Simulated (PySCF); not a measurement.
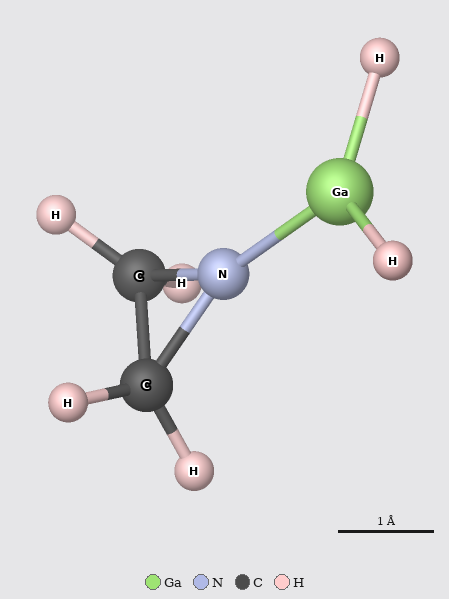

**Figure 1.** The input geometry (ball-and-stick view, seen at a tilt). Sticks mark near contacts. Bond lengths as drawn: C–C 1.48 Å, C–H 1.09 Å, C–N 1.44 Å, Ga–H 1.54 Å and Ga–N 1.79 Å.

# NMR shielding calculation, with input and output: C2H6GaN

System: C2H6GaN, SMILES [GaH2][N]1CC1.
Method: GIAO PBE0/pcSseg-1 NMR shielding, non-relativistic, IEF-PCM chloroform (PySCF 2.14.0).

The geometry comes from this level: GFN2-xTB, coordinate held. Figures and captions count atoms from 1; the log counts them from 0 in places.

Input:
```
{"job": {"kind": "nmr", "xc": "PBE0", "basis": "pcSseg-1", "solvent": "chloroform", "every": 1, "pop": false}, "charge": 0, "multiplicity": 1}
Ga     1.866972    -0.551957     0.431515
N      0.167037    -0.050474     0.165477
C     -1.209750    -0.406821    -0.072064
C     -0.803462     1.008005     0.034540
H      2.169028    -2.065791     0.442000
H      2.918759     0.560575     0.632316
H     -1.763423    -0.855781     0.746843
H     -1.464142    -0.807393    -1.048376
H     -1.064395     1.562150     0.930667
H     -0.769398     1.613651    -0.865657
```

The first line tells a small driver script what to run in PySCF; the rest is the geometry in Å.

Run on 1 CPU thread, shared host.

Launched with:
```bash
OMP_NUM_THREADS=1 python <driver script> task.json out
```

Output:
```
coarse grid: 37728 points
cycle   1  E = -2058.6658736287  dE = -1.062e-01  |g| = 9.794e-01  |ddm| = 2.934e+00
cycle   2  E = -2058.5613243807  dE =  1.045e-01  |g| = 1.246e+00  |ddm| = 1.047e+00
cycle   3  E = -2058.7383399381  dE = -1.770e-01  |g| = 2.061e-01  |ddm| = 7.562e-01
cycle   4  E = -2058.7466530111  dE = -8.313e-03  |g| = 6.916e-02  |ddm| = 1.645e-01
cycle   5  E = -2058.7474304190  dE = -7.774e-04  |g| = 8.838e-03  |ddm| = 4.753e-02
cycle   6  E = -2058.7474441675  dE = -1.375e-05  |g| = 2.986e-03  |ddm| = 7.410e-03
cycle   7  E = -2058.7474461976  dE = -2.030e-06  |g| = 3.170e-04  |ddm| = 2.209e-03
final grid: 78936 points
cycle   8  E = -2058.7474596950  dE = -2.236e-08  |g| = 2.735e-04  |ddm| = 9.256e-04
cycle   9  E = -2058.7474596903  dE =  4.768e-09  |g| = 3.183e-04  |ddm| = 3.906e-04
cycle  10  E = -2058.7474597128  dE = -2.257e-08  |g| = 1.833e-05  |ddm| = 1.962e-04
cycle  11  E = -2058.7474597129  dE = -5.048e-11  |g| = 1.228e-05  |ddm| = 2.284e-05
```

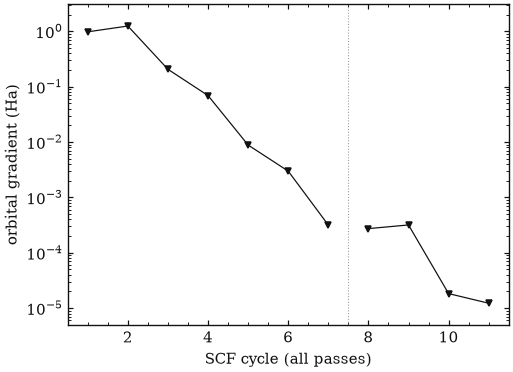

**Figure 2.** Convergence of the self-consistent field: orbital gradient against the SCF cycle. The dotted line marks the change from a coarse to the final integration grid. The first 7 cycles use a coarse grid, the final grid takes over at cycle 8, and the field converges after 11 cycles in all.

```
converged SCF energy = -2058.7474597129

GIAO shielding tensors (ppm)
atom      isotropic    diamagn.    paramagn.     s11        s22        s33       span
  0 Ga    1346.172    2639.767   -1293.595   1295.713   1314.784   1428.018    132.305
  1 N      184.077     326.481    -142.404    113.442    135.946    302.844    189.403
  2 C      161.725     249.606     -87.881    114.642    167.128    203.405     88.763
  3 C      161.778     249.695     -87.917    114.754    167.060    203.518     88.764
  4 H       26.429      28.688      -2.259     20.733     21.141     37.413     16.680
  5 H       26.420      28.669      -2.249     20.733     21.140     37.387     16.654
  6 H       29.326      29.349      -0.023     23.338     26.224     38.417     15.079
  7 H       29.329      29.641      -0.311     23.320     26.243     38.425     15.105
  8 H       29.338      29.370      -0.031     23.321     26.254     38.440     15.119
  9 H       29.333      29.649      -0.316     23.337     26.244     38.419     15.082
```

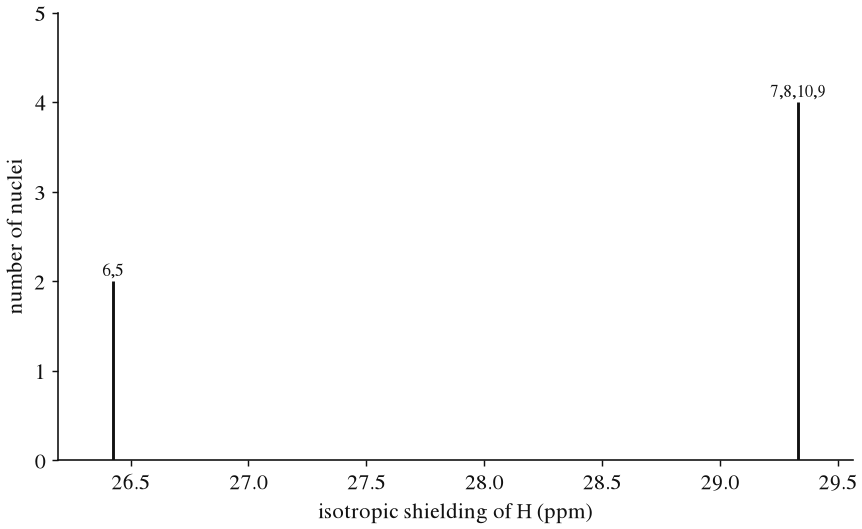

**Figure 3.** Isotropic shieldings of the hydrogen nuclei in this fixed geometry, labelled by atom number; shielding grows to the right, so chemical shift grows to the left. The least shielded is H6 (26.4 ppm), the most shielded H9 (29.3 ppm).

Summary:

| quantity | value |
| --- | --- |
| outcome | converged |
| total energy | −2058.747460 hartree |
| HOMO | −6.65 eV |
| LUMO | −0.64 eV |
| dipole moment | 1.47 D |
| isotropic shielding, Ga | 1346.2 ppm |
| isotropic shielding, N | 184.1 ppm |
| isotropic shielding, C | 161.7 to 161.8 ppm |
| isotropic shielding, H | 26.4 to 29.3 ppm |
| wall time | 4.1 s |
| peak memory | 0.64 GiB |

Remarks:

Spin–orbit coupling is left out, which matters for the heavy atoms.

Hardware: one thread of AMD EPYC 9R45. The machine was shared with other jobs.
